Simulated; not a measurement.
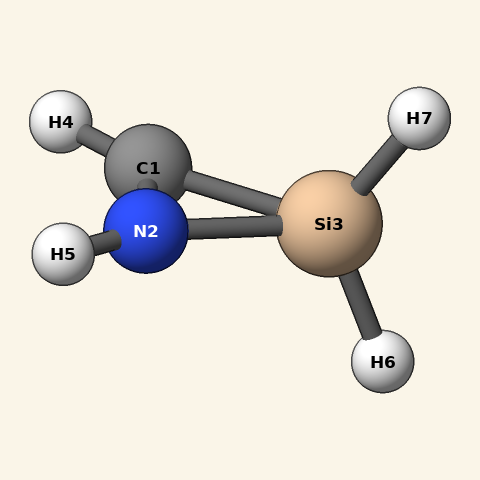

The questions are on Mulliken charges. The species has charge +1 and is a spin singlet. Computed geometry: PBE-D4/def2-SVP optimisation. No frequency run is at hand to confirm it as a minimum. Properties computed with RKS PBE-D4/def2-SVP.

Give the Mulliken charges atom by atom.

| atom | value (e) |
| --- | --- |
| C1 | 0.06 |
| N2 | −0.10 |
| Si3 | 0.54 |
| H4 | 0.15 |
| H5 | 0.21 |
| H6 | 0.07 |
| H7 | 0.07 |

Mulliken values depend strongly on the basis set and can even reverse the polarity of a bond.

Timing: the run behind this (7 atoms in its input) took 6 s of wall time on 2 threads of Arm Neoverse V2. The host was shared with other jobs. The program was a development build.
